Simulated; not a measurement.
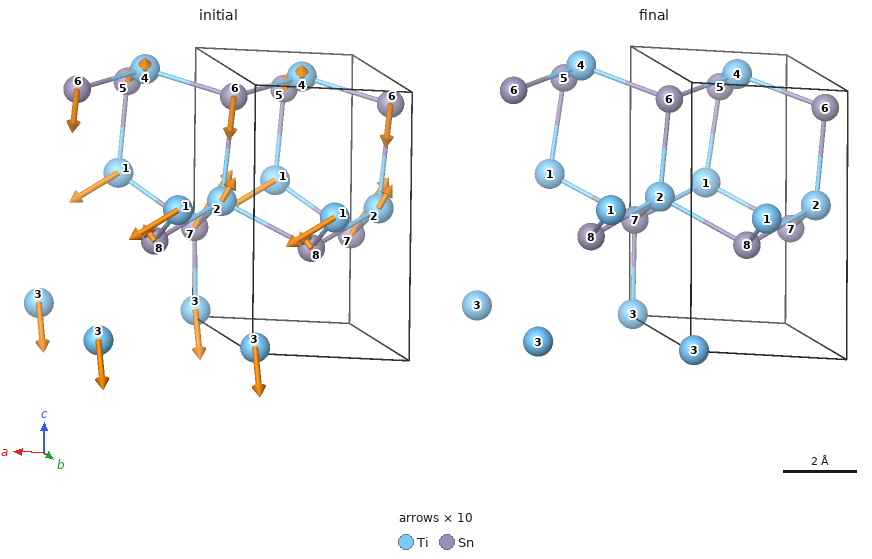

The structure of a crystal of TiSn (built on the zinc blende_216 type) (coarse preliminary run) before (left) and after (right) a relaxation, at one scale. The orange arrows give the displacements (the part carried along by the change of the cell is left out), magnified 10 times.

Style: ball-and-stick. Shown: the cell of the calculation, repeated 2 × 1 × 1 with one cell outlined, from a free direction.

These are results of DFT PBE, scalar-relativistic, plane waves, PAW, not measurements.

The input:
```yaml
crystal:
  lattice:
    - [3.2111797373, 3.1552735237, 0.0606935153]
    - [3.290771989, -3.1134787449, 6.1633274259]
    - [3.1204328395, -3.1859136564, -6.114375307]
  atoms:
    - { symbol: Ti, position: [0.4860767202, 0.004301697, 0.5209500938] }
    - { symbol: Ti, position: [0.0139860233, 0.4999546301, 0.4977808907] }
    - { symbol: Ti, position: [-0.0175192433, -0.0003320383, 1.0220904972] }
    - { symbol: Ti, position: [0.5058743065, 0.4803284791, 0.9729217042] }
    - { symbol: Sn, position: [0.4833082432, 0.1278446717, 0.8788781329] }
    - { symbol: Sn, position: [0.0003770432, 0.6434323489, 0.9069604228] }
    - { symbol: Sn, position: [0.0386717312, 0.1150515056, 0.3460691881] }
    - { symbol: Sn, position: [0.4892251757, 0.629418706, 0.3543490704] }
basis:
  ecutwfc: 420
kpoints:
  mp_grid: { grid: [6, 4, 4] }
hamiltonian:
  xc: pbe
scf:
  occupations: { method: gaussian, width: 0.1 }
output:
  forces: true
  stress: true
  eigenvalues: true
relax:
  adjacent_minimum: "off"
  f_tol: 0.015
  max_steps: 120
  cell: { stress_tol: 0.15 }
```

Launched with:
```bash
dft run input.yaml --threads 1 --pin off --max-ram 2560MiB --backend cpu --events-out ev --progress --plain --runs-dir out
```

Question: What changed between the two?

Answer: The run was cut off at its time limit before the relaxation converged, so the last structure is only a point on the way. The atom that moves furthest relative to the cell is Sn7 (0.19 Å along [−2 1 2]). Largest moves by element: Sn 0.19 Å, Ti 0.16 Å. The drawn cell changes as follows: a 4.502 → 4.477 Å (−0.6 %), b 7.649 → 7.692 Å (+0.6 %), c 7.568 → 7.561 Å (−0.1 %), α 107.6° → 107.1°, β 90.7° → 89.7°, γ 88.1° → 88.6°; the volume changes by +0.2 %. Some distances before and after: Ti1–Sn7 3.091 → 2.787 Å, Ti3–Sn7 2.355 → 2.652 Å, Ti3–Sn5 2.840 → 2.645 Å, Ti2–Sn6 2.957 → 2.767 Å. Bond angles that change, for instance: Sn5–Ti1–Sn7 116.6° → 107.9°, Ti1–Sn7–Ti3 121.6° → 113.9°, Sn5–Ti3–Sn5 107.0° → 114.5°. The space group stays P1 (No. 1). The energy falls by 125 meV per atom in 1 geometry step. The largest force component goes from 2.9 to 0.41 eV/Å. The pressure goes from 2.16 to 0.57 GPa. The run took 3.8 min on 1 thread of Arm Neoverse V2 (shared host), peak memory 0.82 GiB.
